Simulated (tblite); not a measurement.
## Geometry relaxation, with input and output: C₆H₉NSSi₂ (part 1 of 2)

- system: C₆H₉NSSi₂
- method: GFN2-xTB geometry optimisation, gas phase (tblite 0.8.0)

It belongs to a series of runs on one base structure; here: H on Si replaced by 2-thienyl.

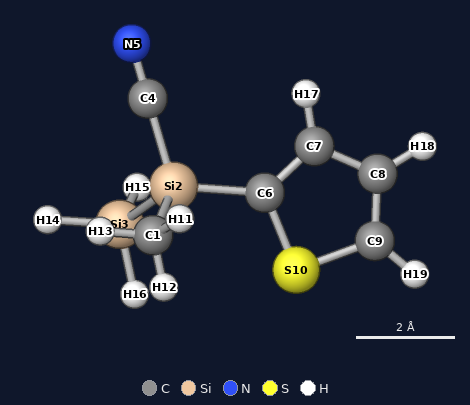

The starting structure (ball-and-stick view, seen at a tilt; atoms are numbered from 1 in the order of the input).

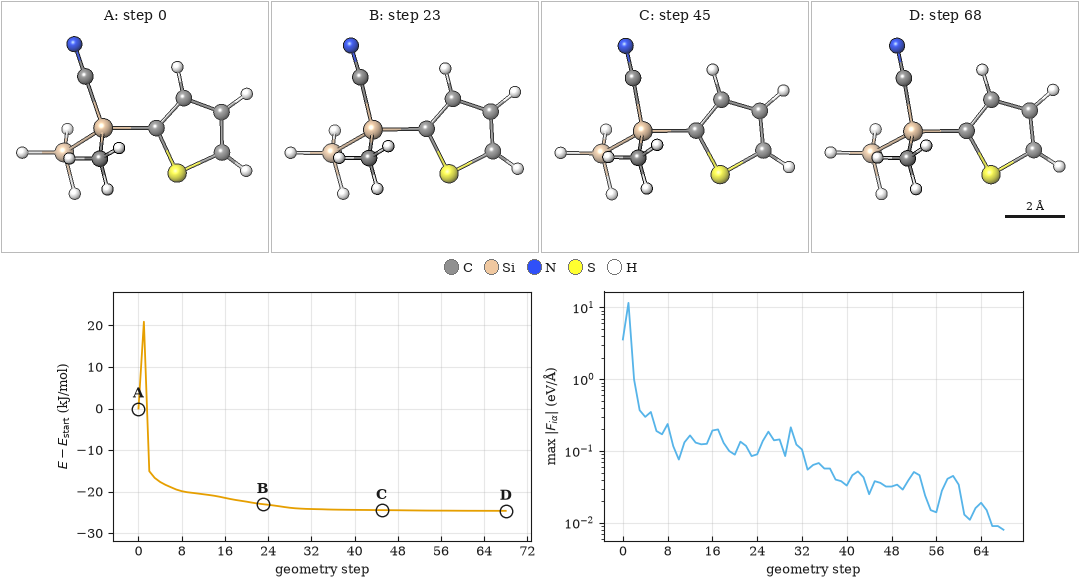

Frames of the relaxation (ball-and-stick view, seen at a tilt) above the curves, on which the letters mark them (steps are counted from 0).

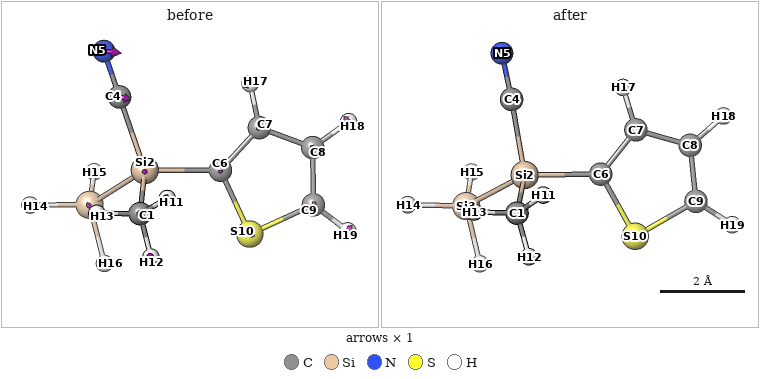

Before (left) and after (right) the relaxation, at one scale (ball-and-stick view, seen at a tilt). The pink arrows give the displacements, at true length. Over 68 geometry steps the energy falls by 24.6 kJ/mol. The largest force component goes from 3.6 to 0.008 eV/Å. The atom that moves furthest after the best rigid fit is N5 (0.43 Å). Largest moves by element: N 0.43 Å, C 0.30 Å, H 0.19 Å, S 0.14 Å, Si 0.13 Å. Among the contacts that change: C1–Si2 1.851 → 1.908 Å, Si2–Si3 2.284 → 2.327 Å, C4–N5 1.178 → 1.146 Å, C6–C7 1.391 → 1.365 Å. Among the angles that change: C4–Si2–C6 110.9° → 101.6°, C1–Si2–C4 111.8° → 105.7°, Si3–Si2–C4 105.9° → 110.9°. (Atoms are counted from 1 in the order of the input.)

The input that produced these results follows, with the program's output.

Input
```
{"job": {"kind": "relax", "xc": "GFN2-xTB", "basis": "xTB"}, "charge": 0, "multiplicity": 1}
C     -1.632500    -1.687700    -0.425300
Si    -0.968900    -0.201900     0.456800
Si    -2.151200     1.674800    -0.086000
C     -1.110100    -0.375700     2.322000
N     -1.196200    -0.502100     3.489900
C      0.833200    -0.038600    -0.067500
C      2.024900    -0.038200     0.649900
C      3.174300     0.123800    -0.176500
C      2.833100     0.234900    -1.507300
S      1.135300     0.155200    -1.746400
H     -1.056800    -2.583300    -0.203700
H     -1.640700    -1.548800    -1.508400
H     -2.679400    -1.884800    -0.113100
H     -3.577700     1.524800     0.319400
H     -1.607400     2.899000     0.571700
H     -2.149500     1.896400    -1.549300
H      2.078500    -0.150000     1.735300
H      4.189200     0.139500     0.176700
H      3.492000     0.371900    -2.345800
```

The first line tells a small driver script what to run in tblite; the rest is the geometry in Å.

Launch command:
```bash
OMP_NUM_THREADS=1 python <driver script> task.json out
```

Log
```
step      E/eV     max force
  0    -733.60948    3.621
  1    -733.39304   11.708
  2    -733.76585    1.007
  3    -733.78250    0.409
  4    -733.79259    0.439
  5    -733.79985    0.441
  6    -733.80578    0.240
  7    -733.81156    0.181
  8    -733.81560    0.258
  9    -733.81823    0.155
 10    -733.81986    0.095
 11    -733.82154    0.157
 12    -733.82331    0.186
 13    -733.82506    0.149
 14    -733.82702    0.143
 15    -733.82948    0.151
 16    -733.83234    0.218
 17    -733.83513    0.219
 18    -733.83760    0.159
 19    -733.83968    0.131
 20    -733.84178    0.107
 21    -733.84419    0.175
 22    -733.84634    0.165
 23    -733.84799    0.100
 24    -733.84955    0.092
 25    -733.85125    0.139
 26    -733.85313    0.187
 27    -733.85516    0.176
 28    -733.85696    0.146
 29    -733.85829    0.097
 30    -733.85914    0.218
 31    -733.85980    0.124
 32    -733.86016    0.105
 33    -733.86051    0.058
 34    -733.86080    0.081
 35    -733.86126    0.082
 36    -733.86158    0.065
 37    -733.86180    0.061
 38    -733.86196    0.045
 39    -733.86212    0.042
 40    -733.86227    0.037
 41    -733.86240    0.046
 42    -733.86250    0.052
 43    -733.86264    0.043
 44    -733.86279    0.035
 45    -733.86291    0.041
 46    -733.86301    0.038
 47    -733.86310    0.036
 48    -733.86322    0.037
 49    -733.86338    0.044
 50    -733.86354    0.035
 51    -733.86368    0.043
 52    -733.86383    0.054
 53    -733.86398    0.048
 54    -733.86408    0.025
 55    -733.86413    0.018
 56    -733.86417    0.014
 57    -733.86421    0.028
 58    -733.86428    0.042
 59    -733.86437    0.047
 60    -733.86445    0.036
 61    -733.86451    0.018
 62    -733.86454    0.015
 63    -733.86457    0.017
 64    -733.86460    0.019
 65    -733.86463    0.016
 66    -733.86465    0.012
 67    -733.86466    0.011
 68    -733.86467    0.008
```

Trajectory as extended XYZ (Å, eV, eV/Å), 25 of the 69 frames kept, from step=0 to step=68
```
19
Properties=species:S:1:pos:R:3:forces:R:3 step=0 energy=-733.60948
C    -1.6325   -1.6877   -0.4253   -1.0690  -1.1050  -0.2170
Si   -0.9689   -0.2019    0.4568    0.5800   0.8410   0.5080
Si   -2.1512    1.6748   -0.0860   -0.5640   0.8540  -0.0370
C    -1.1101   -0.3757    2.3220    0.0480  -0.6700   3.3940
N    -1.1962   -0.5021    3.4899    0.2020   0.4640  -3.5850
C     0.8332   -0.0386   -0.0675    0.9370  -0.1350   1.1790
C     2.0249   -0.0382    0.6499   -0.2790   0.0600  -0.4470
C     3.1743    0.1238   -0.1765   -0.9440  -0.0600  -0.5750
C     2.8331    0.2349   -1.5073    0.2830  -0.0160   0.8450
S     1.1353    0.1552   -1.7464    0.2880   0.0590  -0.3850
H    -1.0568   -2.5833   -0.2037   -0.0400  -0.0780  -0.0740
H    -1.6407   -1.5488   -1.5084    0.0510  -0.0030   0.1880
H    -2.6794   -1.8848   -0.1131    0.5820   0.0310  -0.2320
H    -3.5777    1.5248    0.3194    0.3920   0.0880  -0.1090
H    -1.6074    2.8990    0.5717   -0.1990  -0.3690  -0.2390
H    -2.1495    1.8964   -1.5493    0.0150  -0.0020   0.2570
H     2.0785   -0.1500    1.7353   -0.1170   0.0590  -0.5740
H     4.1892    0.1395    0.1767   -0.0540   0.0160   0.0360
H     3.4920    0.3719   -2.3458   -0.1120  -0.0340   0.0690
19
Properties=species:S:1:pos:R:3:forces:R:3 step=3 energy=-733.78250
C    -1.6494   -1.7074   -0.4275    0.0190  -0.0010   0.1240
Si   -0.9563   -0.1835    0.4692   -0.0040   0.1650   0.0000
Si   -2.1661    1.6978   -0.0875   -0.1550   0.2400  -0.0340
C    -1.0999   -0.3870    2.3316    0.2560  -0.2450   0.2040
N    -1.1972   -0.4975    3.4710   -0.0220   0.0830  -0.3700
C     0.8463   -0.0424   -0.0453    0.1890  -0.0390   0.1050
C     2.0247   -0.0372    0.6476    0.0440   0.0350  -0.2260
C     3.1645    0.1217   -0.1800   -0.2300  -0.0220  -0.2120
C     2.8387    0.2361   -1.4993   -0.0170  -0.0070   0.3550
S     1.1424    0.1562   -1.7522    0.0880  -0.0060   0.1050
H    -1.0581   -2.5885   -0.2060   -0.0380  -0.1680  -0.0460
H    -1.6397   -1.5494   -1.5038    0.0100  -0.0240   0.0700
H    -2.6725   -1.8871   -0.1177   -0.0690  -0.1230  -0.0420
H    -3.5677    1.5279    0.3167    0.0640   0.0750  -0.0190
H    -1.6133    2.8904    0.5652   -0.0890  -0.0140  -0.0750
H    -2.1492    1.8970   -1.5421   -0.0020   0.0460   0.0730
H     2.0754   -0.1481    1.7177   -0.0210   0.0120  -0.0510
H     4.1799    0.1399    0.1758   -0.0530   0.0080   0.0480
H     3.4877    0.3704   -2.3407    0.0310  -0.0130  -0.0090
19
Properties=species:S:1:pos:R:3:forces:R:3 step=6 energy=-733.80578
C    -1.6481   -1.7098   -0.4159   -0.0280  -0.0520   0.0190
Si   -0.9557   -0.1673    0.4678   -0.0410  -0.0550  -0.0750
Si   -2.1789    1.7180   -0.0908    0.0650  -0.0920   0.0180
C    -1.0689   -0.4105    2.3244    0.1700  -0.0720  -0.1540
N    -1.2018   -0.4916    3.4593   -0.0070  -0.0120   0.0560
C     0.8514   -0.0462   -0.0404   -0.0690   0.0150  -0.0550
C     2.0296   -0.0359    0.6428   -0.0920  -0.0260   0.0580
C     3.1612    0.1190   -0.1828    0.0840   0.0060   0.1020
C     2.8389    0.2384   -1.4923   -0.0040   0.0100  -0.1400
S     1.1473    0.1556   -1.7439   -0.0800  -0.0010  -0.0620
H    -1.0635   -2.6041   -0.2104   -0.0520   0.0060   0.0140
H    -1.6384   -1.5519   -1.4940    0.0190  -0.0040   0.0880
H    -2.6778   -1.9000   -0.1219    0.0460  -0.0430   0.0010
H    -3.5655    1.5363    0.3158   -0.1450   0.0580   0.0340
H    -1.6218    2.8940    0.5591   -0.0090   0.1900   0.0300
H    -2.1497    1.9032   -1.5376   -0.0130   0.0770  -0.0990
H     2.0742   -0.1464    1.7092    0.0320  -0.0030   0.1070
H     4.1706    0.1407    0.1797    0.0910   0.0040   0.0670
H     3.4872    0.3680   -2.3355    0.0310  -0.0050  -0.0090
19
Properties=species:S:1:pos:R:3:forces:R:3 step=8 energy=-733.81560
C    -1.6488   -1.7144   -0.4065   -0.0290  -0.0600  -0.0480
Si   -0.9585   -0.1617    0.4612    0.0040  -0.1630   0.0000
Si   -2.1829    1.7251   -0.0916    0.0150  -0.0060   0.0370
C    -1.0369   -0.4315    2.3148    0.0030   0.0150   0.1740
N    -1.2043   -0.4884    3.4493    0.0900  -0.0400  -0.2380
C     0.8496   -0.0476   -0.0421   -0.0150   0.0290  -0.0030
C     2.0277   -0.0369    0.6436   -0.0550  -0.0180   0.0300
C     3.1621    0.1181   -0.1815    0.0280   0.0170   0.0970
C     2.8387    0.2399   -1.4923    0.0210  -0.0170  -0.0480
S     1.1453    0.1550   -1.7426   -0.0010   0.0090  -0.1170
H    -1.0706   -2.6144   -0.2120    0.0090   0.0270   0.0720
H    -1.6360   -1.5539   -1.4819    0.0130   0.0050  -0.0230
H    -2.6786   -1.9119   -0.1243   -0.0080  -0.0060   0.0570
H    -3.5743    1.5464    0.3177   -0.0530   0.0580   0.0050
H    -1.6283    2.9100    0.5569   -0.0370   0.0920  -0.0090
H    -2.1510    1.9130   -1.5414   -0.0170   0.0610  -0.0420
H     2.0755   -0.1455    1.7114    0.0080  -0.0030   0.0580
H     4.1717    0.1415    0.1876    0.0110  -0.0010   0.0120
H     3.4899    0.3663   -2.3338    0.0130   0.0020  -0.0140
19
Properties=species:S:1:pos:R:3:forces:R:3 step=11 energy=-733.82154
C    -1.6525   -1.7228   -0.4061   -0.0120  -0.0190  -0.0120
Si   -0.9598   -0.1730    0.4572   -0.0020   0.0430  -0.0330
Si   -2.1837    1.7285   -0.0889   -0.0110   0.0190  -0.0040
C    -1.0183   -0.4392    2.3087   -0.0020   0.0290  -0.1240
N    -1.1970   -0.4932    3.4388    0.0600  -0.0610   0.1320
C     0.8473   -0.0454   -0.0455    0.0310   0.0000  -0.0240
C     2.0231   -0.0385    0.6465    0.0050   0.0210  -0.0410
C     3.1617    0.1195   -0.1766   -0.0350  -0.0010  -0.0210
C     2.8412    0.2383   -1.4913    0.0230  -0.0110   0.0450
S     1.1469    0.1555   -1.7503    0.0690  -0.0030   0.0520
H    -1.0724   -2.6183   -0.2047    0.0230  -0.0230   0.0410
H    -1.6340   -1.5553   -1.4794   -0.0180  -0.0460  -0.0460
H    -2.6807   -1.9190   -0.1195   -0.0260  -0.0100   0.0230
H    -3.5826    1.5586    0.3185    0.0460   0.0530  -0.0200
H    -1.6368    2.9268    0.5538   -0.0540  -0.0140  -0.0400
H    -2.1537    1.9246   -1.5450   -0.0150   0.0270   0.0790
H     2.0758   -0.1453    1.7169   -0.0380   0.0000  -0.0390
H     4.1728    0.1418    0.1932   -0.0490   0.0010  -0.0010
H     3.4929    0.3656   -2.3339    0.0030  -0.0040   0.0330
19
Properties=species:S:1:pos:R:3:forces:R:3 step=14 energy=-733.82702
C    -1.6582   -1.7352   -0.4079    0.0300   0.0470   0.0430
Si   -0.9613   -0.1786    0.4470   -0.0340   0.1120  -0.0340
Si   -2.1861    1.7352   -0.0859    0.0290  -0.0420   0.0040
C    -1.0014   -0.4432    2.2998   -0.0430   0.0110  -0.0220
N    -1.1747   -0.5086    3.4310    0.0840  -0.0460   0.0230
C     0.8473   -0.0433   -0.0526   -0.0420  -0.0200  -0.0100
C     2.0188   -0.0370    0.6457   -0.0210   0.0130   0.0020
C     3.1587    0.1208   -0.1712    0.0430  -0.0160   0.0080
C     2.8481    0.2352   -1.4863   -0.0060   0.0200  -0.0420
S     1.1585    0.1556   -1.7534   -0.0560  -0.0080  -0.0140
H    -1.0713   -2.6251   -0.1898   -0.0380   0.0220  -0.0320
H    -1.6355   -1.5669   -1.4837   -0.0490  -0.1240   0.0520
H    -2.6864   -1.9283   -0.1105    0.0520  -0.0040  -0.0490
H    -3.5845    1.5813    0.3163   -0.0140   0.0100   0.0080
H    -1.6551    2.9435    0.5439    0.0050   0.0110   0.0150
H    -2.1594    1.9425   -1.5365   -0.0050   0.0110  -0.0050
H     2.0690   -0.1451    1.7153   -0.0490   0.0020  -0.0120
H     4.1662    0.1423    0.1997    0.0510   0.0040   0.0530
H     3.4977    0.3640   -2.3283    0.0630  -0.0030   0.0110
19
Properties=species:S:1:pos:R:3:forces:R:3 step=17 energy=-733.83513
C    -1.6614   -1.7447   -0.4039    0.0160   0.0340   0.0210
Si   -0.9690   -0.1693    0.4277    0.0090  -0.0650   0.0870
Si   -2.1865    1.7412   -0.0809   -0.0680   0.1150  -0.0170
C    -0.9878   -0.4449    2.2850   -0.0460  -0.0160   0.1130
N    -1.1223   -0.5417    3.4207    0.0900  -0.0070  -0.2000
C     0.8427   -0.0430   -0.0653   -0.0110   0.0140   0.0060
C     2.0091   -0.0321    0.6418    0.0000  -0.0300   0.0110
C     3.1585    0.1202   -0.1638    0.0010   0.0040   0.0040
C     2.8580    0.2334   -1.4821   -0.0050   0.0150  -0.0010
S     1.1691    0.1544   -1.7608   -0.0210   0.0000  -0.0980
H    -1.0745   -2.6310   -0.1715    0.0010   0.0360  -0.0060
H    -1.6473   -1.6080   -1.4837   -0.0150  -0.0620   0.0350
H    -2.6872   -1.9418   -0.1043    0.0100   0.0220  -0.0050
H    -3.5881    1.6169    0.3141   -0.0490  -0.0550   0.0350
H    -1.6818    2.9680    0.5316    0.0740   0.0050   0.0700
H    -2.1690    1.9710   -1.5238    0.0100  -0.0160  -0.1140
H     2.0479   -0.1442    1.7106   -0.0400   0.0130   0.0250
H     4.1632    0.1437    0.2186    0.0010  -0.0020   0.0290
H     3.5167    0.3611   -2.3175    0.0440  -0.0070   0.0050
19
Properties=species:S:1:pos:R:3:forces:R:3 step=20 energy=-733.84178
C    -1.6626   -1.7483   -0.3978   -0.0330  -0.0440  -0.0200
Si   -0.9752   -0.1648    0.4199   -0.0190   0.0560  -0.0890
Si   -2.1950    1.7593   -0.0814   -0.0320   0.0440  -0.0560
C    -0.9819   -0.4473    2.2710    0.0360  -0.0310  -0.0640
N    -1.0705   -0.5704    3.4063    0.0260  -0.0130   0.0830
C     0.8381   -0.0409   -0.0766    0.0150   0.0170  -0.0410
C     2.0003   -0.0319    0.6389   -0.0230  -0.0090  -0.0210
C     3.1578    0.1202   -0.1580   -0.0500   0.0050   0.0030
C     2.8653    0.2342   -1.4795    0.0180  -0.0060   0.0280
S     1.1758    0.1531   -1.7751    0.0710   0.0020   0.0530
H    -1.0760   -2.6309   -0.1575    0.0500  -0.0030   0.0590
H    -1.6584   -1.6481   -1.4796    0.0300   0.0560  -0.0350
H    -2.6867   -1.9485   -0.0996   -0.0470   0.0290   0.0640
H    -3.5978    1.6360    0.3176   -0.0130  -0.0550   0.0190
H    -1.6907    2.9871    0.5331    0.0720  -0.0250   0.0600
H    -2.1750    1.9900   -1.5284    0.0030  -0.0270  -0.0320
H     2.0255   -0.1417    1.7095   -0.0190   0.0140  -0.0170
H     4.1601    0.1444    0.2368   -0.0710  -0.0040  -0.0230
H     3.5371    0.3577   -2.3070   -0.0140  -0.0060   0.0290
19
Properties=species:S:1:pos:R:3:forces:R:3 step=23 energy=-733.84799
C    -1.6685   -1.7583   -0.3935   -0.0010   0.0250   0.0090
Si   -0.9851   -0.1542    0.4002   -0.0570   0.0530  -0.0550
Si   -2.2096    1.7869   -0.0894    0.0530  -0.0850   0.0070
C    -0.9673   -0.4573    2.2538    0.0620  -0.0100  -0.0680
N    -1.0102   -0.6015    3.3900    0.0060   0.0020  -0.0100
C     0.8328   -0.0362   -0.0937   -0.0650  -0.0060  -0.0090
C     1.9868   -0.0331    0.6348   -0.0580   0.0390   0.0060
C     3.1506    0.1207   -0.1494   -0.0040  -0.0150   0.0310
C     2.8759    0.2340   -1.4732    0.0040  -0.0170   0.0000
S     1.1919    0.1526   -1.7866   -0.0210   0.0150  -0.0070
H    -1.0715   -2.6305   -0.1331   -0.0180   0.0370   0.0420
H    -1.6651   -1.6815   -1.4784    0.0150   0.0540   0.0140
H    -2.6927   -1.9521   -0.0848    0.0230   0.0080   0.0260
H    -3.6103    1.6481    0.3241    0.0490  -0.0210  -0.0200
H    -1.6890    3.0036    0.5438    0.0220  -0.0830  -0.0010
H    -2.1813    2.0071   -1.5402   -0.0200   0.0010   0.0270
H     1.9987   -0.1367    1.7060   -0.0140   0.0010  -0.0120
H     4.1466    0.1446    0.2541    0.0160  -0.0040   0.0210
H     3.5574    0.3532   -2.2919    0.0080   0.0050   0.0000
19
Properties=species:S:1:pos:R:3:forces:R:3 step=26 energy=-733.85313
C    -1.6719   -1.7576   -0.3901    0.0120   0.0590   0.0260
Si   -0.9977   -0.1415    0.3834    0.0730  -0.1110   0.1160
Si   -2.2110    1.7901   -0.0957   -0.0020  -0.0100   0.0120
C    -0.9511   -0.4649    2.2382    0.0220   0.0240   0.0420
N    -0.9811   -0.6135    3.3756    0.0180   0.0130  -0.1860
C     0.8218   -0.0334   -0.1041    0.0220   0.0310  -0.0010
C     1.9710   -0.0282    0.6322    0.0120   0.0090  -0.0030
C     3.1434    0.1189   -0.1418   -0.0090   0.0070  -0.0140
C     2.8807    0.2313   -1.4684   -0.0310  -0.0070   0.0070
S     1.1979    0.1551   -1.7924   -0.0280   0.0110  -0.0600
H    -1.0701   -2.6221   -0.1137   -0.0280   0.0500  -0.0020
H    -1.6645   -1.6847   -1.4757   -0.0200  -0.0120   0.0400
H    -2.6935   -1.9495   -0.0718    0.0150  -0.0050  -0.0290
H    -3.6083    1.6433    0.3252    0.0360  -0.0020  -0.0230
H    -1.6772    2.9925    0.5535    0.0050  -0.0680  -0.0230
H    -2.1869    2.0115   -1.5454   -0.0220   0.0250   0.0180
H     1.9823   -0.1333    1.7025   -0.0490   0.0040   0.0170
H     4.1391    0.1435    0.2647   -0.0220  -0.0130   0.0430
H     3.5671    0.3516   -2.2836   -0.0020  -0.0060   0.0200
19
Properties=species:S:1:pos:R:3:forces:R:3 step=28 energy=-733.85696
C    -1.6752   -1.7550   -0.3841   -0.0120  -0.0100   0.0080
Si   -1.0049   -0.1365    0.3724    0.1170  -0.0430   0.0190
Si   -2.2127    1.7939   -0.0996   -0.0050  -0.0190  -0.0130
C    -0.9314   -0.4693    2.2170    0.0160   0.0110   0.1450
N    -0.9399   -0.6326    3.3525    0.0130   0.0120  -0.1310
C     0.8123   -0.0278   -0.1175    0.0850   0.0450  -0.0250
C     1.9552   -0.0225    0.6292    0.0430  -0.0180  -0.0130
C     3.1365    0.1180   -0.1338   -0.0250   0.0200  -0.0290
C     2.8851    0.2281   -1.4634   -0.0290   0.0080   0.0080
S     1.2036    0.1579   -1.8047    0.0140   0.0030   0.0130
H    -1.0716   -2.6116   -0.0917    0.0070   0.0070  -0.0190
H    -1.6686   -1.6992   -1.4700   -0.0200  -0.0130   0.0240
H    -2.6933   -1.9503   -0.0608   -0.0380   0.0050  -0.0300
H    -3.6058    1.6469    0.3245   -0.0200  -0.0030  -0.0060
H    -1.6714    2.9839    0.5587    0.0210  -0.0130  -0.0050
H    -2.1960    2.0243   -1.5471   -0.0150   0.0270   0.0050
H     1.9579   -0.1295    1.6999   -0.0580   0.0140  -0.0020
H     4.1296    0.1417    0.2825   -0.0700  -0.0160   0.0210
H     3.5807    0.3488   -2.2715   -0.0230  -0.0160   0.0300
```

The GFN2-xTB geometry optimisation behind this (19 atoms in its input) took 1.4 s of wall time on one thread of Arm Neoverse N1, with a peak memory of 0.18 GiB. The host was shared with other jobs.
